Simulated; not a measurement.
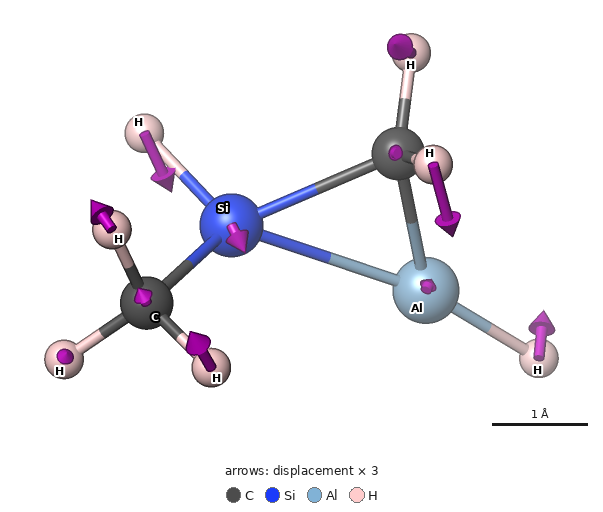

A relaxation of C$_{2}$H$_{7}$AlSi. The starting structure is drawn; purple arrows show the displacements, magnified 3 times. The two geometries are superimposed by the best rigid fit.

Style: ball-and-stick. Shown at a tilt.

The start comes from PBE-D4/def2-SVP.

The calculation used RKS PBE0-D4/def2-TZVP.

Input
```yaml
crystal:
  periodic: [false, false, false]
  atoms:
    - {symbol: C, position_ang: [-1.112467, 1.469320, -0.236475]}
    - {symbol: Si, position_ang: [0.069335, 0.070786, -0.732263]}
    - {symbol: C, position_ang: [1.194719, -0.645872, 0.688130]}
    - {symbol: Al, position_ang: [0.041225, -2.137438, 0.089679]}
    - {symbol: H, position_ang: [-0.545321, 2.408784, -0.064349]}
    - {symbol: H, position_ang: [-1.657725, 1.219224, 0.695896]}
    - {symbol: H, position_ang: [-1.862201, 1.656061, -1.031739]}
    - {symbol: H, position_ang: [0.850464, 0.447612, -1.969107]}
    - {symbol: H, position_ang: [2.282529, -0.671629, 0.462861]}
    - {symbol: H, position_ang: [1.055617, -0.198036, 1.696227]}
    - {symbol: H, position_ang: [-0.250676, -3.675911, 0.421842]}
basis:
  gaussian: {orbitals: def2-TZVP}
hamiltonian: {xc: pbe0, dispersion: d4}
relax: {f_tol: 0.005, max_steps: 150}
```

Command:
```bash
dft run in.yaml --threads 2 --pin off --events-out ev --progress --plain --max-ram 4352MiB
```

Which element moves most?

Answer. Hydrogen: up to 0.31 Å, against 0.12 Å for silicon.

What did the optimiser do to the structure, and how much energy did it gain?

Answer. The energy falls by 5.54 kJ/mol in 13 accepted moves (15 points after the start). The largest force component goes from 0.56 to 0.004 eV/Å. The line search rejected the trial steps at points 7, 11 of the run, counted from 0. H10 moves most after the best rigid fit: 0.31 Å. Largest moves by element: H 0.31 Å, Si 0.12 Å, C 0.08 Å, Al 0.06 Å. Among the contacts that change: Si2–C3 1.949 → 1.911 Å, Si2–Al4 2.356 → 2.329 Å, C1–Si2 1.897 → 1.875 Å, C3–Al4 1.978 → 1.957 Å. Bond angles that change, for instance: Al4–C3–H10 120.3° → 104.3°, Al4–C3–H9 119.5° → 133.1°, C1–Si2–Al4 126.3° → 135.3°.

Timing: the PBE0-D4/def2-TZVP relaxation behind this (11 atoms in its input) took 51 s of wall time on 2 threads of AMD EPYC 9B14. The host was shared, so the time is rough. The program was a development build.
